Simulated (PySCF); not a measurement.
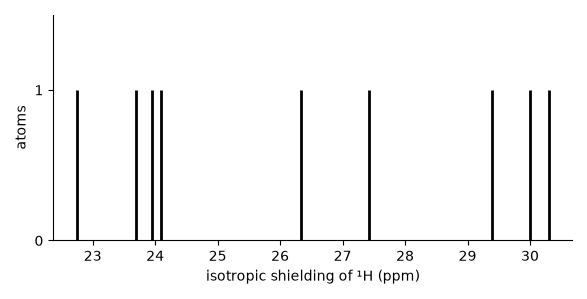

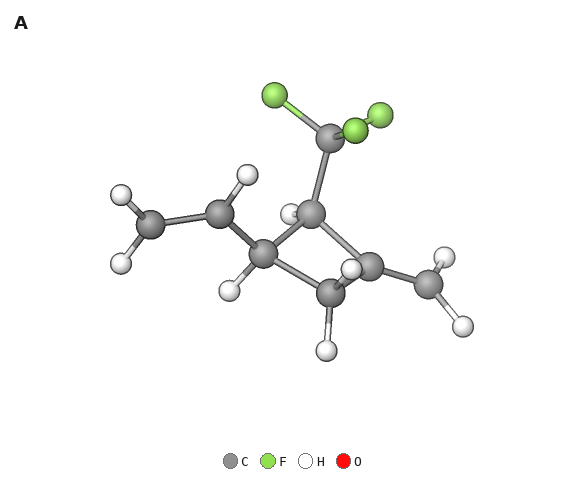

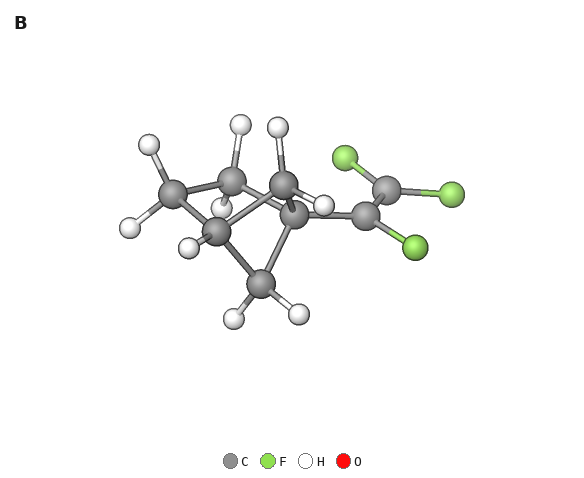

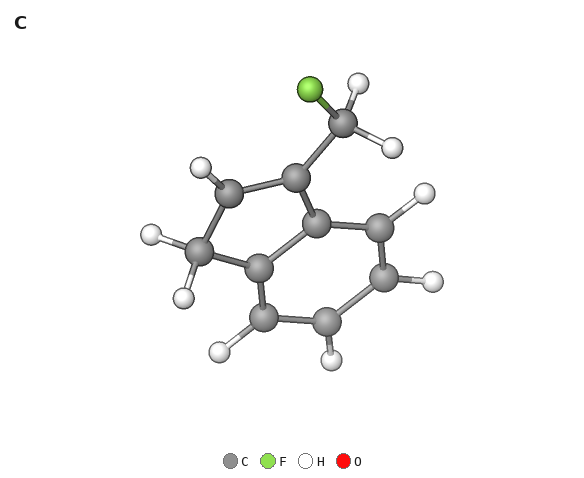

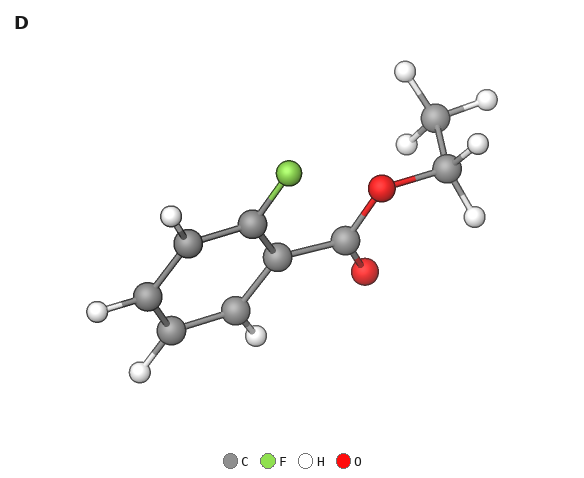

The sticks are computed shieldings of one of the molecules, for one fixed geometry (PBE0-D3(BJ)/def2-SVP) with near-equal lines merged to their mean. Low shielding means a high chemical shift. Method: GIAO PBE0/pcSseg-1 NMR shielding, non-relativistic, gas phase (PySCF 2.14.0).

Match the spectrum to a structure.

D, `CCOC(=O)c1ccccc1F`. Its 9 H atoms give lines at 22.75, 23.69, 23.95, 24.09, 26.34, 27.42, 29.39, 30.00, 30.30 ppm.

Timing: 4 timed runs behind this (PBE0/pcSseg-1 NMR shielding; inputs of 20 to 21 atoms) needed 20 to 67 s of wall time each, on 1 to 2 threads of various AMD EPYC, Arm Neoverse and Intel Xeon processors. The hosts were shared, so the times are rough.
